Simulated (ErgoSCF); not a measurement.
**CH2Se (methaneselone) at 6 levels**

Wanted: a comparison of 6 runs (HF/STO-3G, HF/def2-SVP, B3LYP/6-31G*, PBE0/cc-pVDZ, PBE0/def2-SVP, CAM-B3LYP/def2-SVPD) of CH2Se (methaneselone). 

Program for the calculation: ErgoSCF 3.8.

**1. The molecule**

The species is CH2Se (4 atoms), meant as a singlet with charge 0. SMILES: `C=[Se]`. Geometry: a GFN2-xTB relaxation, a rough one for these elements and not checked as a minimum.

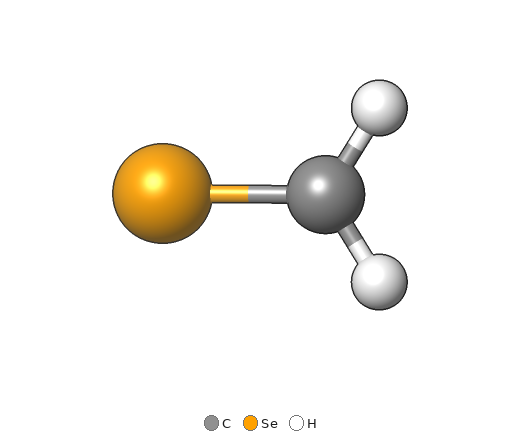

The structure, seen from a chosen angle (carbon grey, selenium orange, hydrogen white).

**2. A single-point energy at HF/STO-3G (run 1)**

job.ego

```
set_nthreads(1)
molecule_inline Angstrom
C       -0.128780      -0.027400      -0.068080
Se       1.382610       0.293160       0.728340
H       -0.586540      -1.006840      -0.055410
H       -0.667290       0.741080      -0.604840
EOF
tmpdir = "."
charge = 0
scf.output_mulliken_pop = 1
scf.max_number_of_iterations = 120
basis = "STO-3G"
scf.use_diagonalization = 1
run "HF"
```

The basis set STO-3G is read from a file made from the Basis Set Exchange's data (not shown).

Run with:

```
$ ergo < job.ego
```

Log:

```text
[...]
INSC SCF_general constructor, number of basis functions: 25
[...]
INSC Energy   1 =      -2338.34635463415
[...]
INDE E_LUMO =          0.16275370059
[...]
INSC Energy  11 =      -2412.05108616177  ( diff     -0.000000000076852 )
[...]
RESC CONVERGED after  11 iterations.
RESC FINAL ENERGY:      -2412.05108616177
[...]
INSC SCF: dipole_moment_x [atomic units] =      -0.62339755
INSC SCF: dipole_moment_y [atomic units] =      -0.13215935
INSC SCF: dipole_moment_z [atomic units] =      -0.32832163
[...]
```

It took 1.9 s on 1 thread of Arm Neoverse V1, shared host; peak memory 0.26 GiB.

**3. A single-point energy at HF/def2-SVP (run 2)**

mol.xyz

```xyz
4
CH2Se
C     -0.128780    -0.027400    -0.068080
Se     1.382610     0.293160     0.728340
H     -0.586540    -1.006840    -0.055410
H     -0.667290     0.741080    -0.604840
```

run.inp

```
set_nthreads(1)
spin_polarization = 0
scf.max_number_of_iterations = 120
scf.use_diagonalization = 1
tmpdir = "."
scf.output_mulliken_pop = 1
basis = "def2-SVP"
molecule "mol.xyz"
run "HF"
```

The basis set def2-SVP is read from a file made from the Basis Set Exchange's data (not shown).

Run with:

```
$ ergo run.inp
```

Log:

```text
[...]
INSC SCF_general constructor, number of basis functions: 56
[...]
INSC Energy   1 =      -1329.33196188188
[...]
INDE E_LUMO =          0.03855659448
[...]
INSC Energy  17 =      -2438.50323518835  ( diff     -0.000000000004547 )
[...]
RESC CONVERGED after  17 iterations.
RESC FINAL ENERGY:      -2438.50323518835
[...]
INSC SCF: dipole_moment_x [atomic units] =      -0.64167439
INSC SCF: dipole_moment_y [atomic units] =      -0.13596035
INSC SCF: dipole_moment_z [atomic units] =      -0.33784157
[...]
```

It took 15 s on 1 thread of Arm Neoverse V1, shared host; peak memory 0.26 GiB.

Runs 3 to 4 aren't shown in full; the table further down has their settings and results.

**4. A single-point energy at PBE0/def2-SVP (run 5)**

job.ego

```
# CH2Se
set_nthreads(1)
molecule_inline Angstrom
C     -0.128780    -0.027400    -0.068080
Se     1.382610     0.293160     0.728340
H     -0.586540    -1.006840    -0.055410
H     -0.667290     0.741080    -0.604840
EOF
scf.output_mulliken_pop = 1
basis = "def2-SVP"
XC.sparse_mode = 0
tmpdir = "."
scf.max_number_of_iterations = 120
XC.angint = 41
scf.use_diagonalization = 1
XC.radint = 1e-11
run "PBE0"
```

The basis set def2-SVP is read from a file made from the Basis Set Exchange's data (not shown).

Run with:

```
$ ergo < job.ego
```

Log:

```text
[...]
INDF Weighted mixed functional:
[...]
INSC Energy   1 =      -1341.44312679763
[...]
INDE E_LUMO =         -0.09686140705
[...]
INSC Energy  29 =      -2440.15840433783  ( diff      0.000000000001364 )
[...]
RESC CONVERGED after  29 iterations.
RESC FINAL ENERGY:      -2440.15840433783
[...]
INSC SCF: dipole_moment_x [atomic units] =      -0.49605001
INSC SCF: dipole_moment_y [atomic units] =      -0.10506884
INSC SCF: dipole_moment_z [atomic units] =      -0.26111400
[...]
```

Run time: 29 s. Hardware: 1 thread of Arm Neoverse V1, shared host; peak memory 0.26 GiB.

**5. The energy at CAM-B3LYP/def2-SVPD (run 6)**

job.ego

```
# Camb3lyp on CH2Se
set_nthreads(1)
molecule_inline
C   -0.24335893  -0.05177850  -0.12865255
Se   2.61275424   0.55399211   1.37636313
H   -1.10839996  -1.90265185  -0.10470972
H   -1.26099535   1.40043824  -1.14298195
EOF
scf.use_diagonalization = 1
scf.output_mulliken_pop = 1
XC.sparse_mode = 0
scf.max_number_of_iterations = 120
XC.angint = 41
tmpdir = "."
XC.radint = 1e-11
basis = "def2-SVPD"
run "Camb3lyp"
```

The basis set def2-SVPD is read from a file made from the Basis Set Exchange's data (not shown).

Run with:

```
$ ergo job.ego
```

Log:

```text
[...]
INSC SCF_general constructor, number of basis functions: 77
[...]
INSC Energy   1 =      -1061.56598597806
[...]
INDE E_LUMO =         -0.06216889409
[...]
INSC Energy  24 =      -2440.59445633938  ( diff     -0.000000000011823 )
[...]
RESC CONVERGED after  24 iterations.
RESC FINAL ENERGY:      -2440.59445633938
[...]
INSC SCF: dipole_moment_x [atomic units] =      -0.53205835
INSC SCF: dipole_moment_y [atomic units] =      -0.11272300
INSC SCF: dipole_moment_z [atomic units] =      -0.28009792
[...]
```

Run time: 54 s. Hardware: 1 thread of Arm Neoverse V1, shared host; peak memory 0.26 GiB.

**6. All runs side by side**

```
run                               level  integration grid  radint   energy (Eh)  dipole moment (D)  wall time
  1                           HF/STO-3G                 –       –  -2412.051086               1.82      1.9 s
  2                         HF/def2-SVP                 –       –  -2438.503235               1.88       15 s
  3  B3LYP/6-31G* (spherical functions)             Turbo   1e-11  -2440.554084               1.73       21 s
  4                        PBE0/cc-pVDZ             Turbo   1e-11  -2440.454719               1.48       55 s
  5                       PBE0/def2-SVP             Turbo   1e-11  -2440.158404               1.45       29 s
  6                 CAM-B3LYP/def2-SVPD             Turbo   1e-11  -2440.594456               1.55       54 s
```

**7. Results**

| quantity | value |
| --- | --- |
| run 6: total energy | -2440.59446 Eh |
| run 6: dipole moment | 1.55 D |

In words: The dipole moment (its size) runs from 1.45 D (PBE0/def2-SVP) to 1.88 D (HF/def2-SVP). Totals of different functionals can't be ranked against each other. In run 1 the basis is minimal, so the values are rough. All runs together took 2.9 min, the longest 55 s.
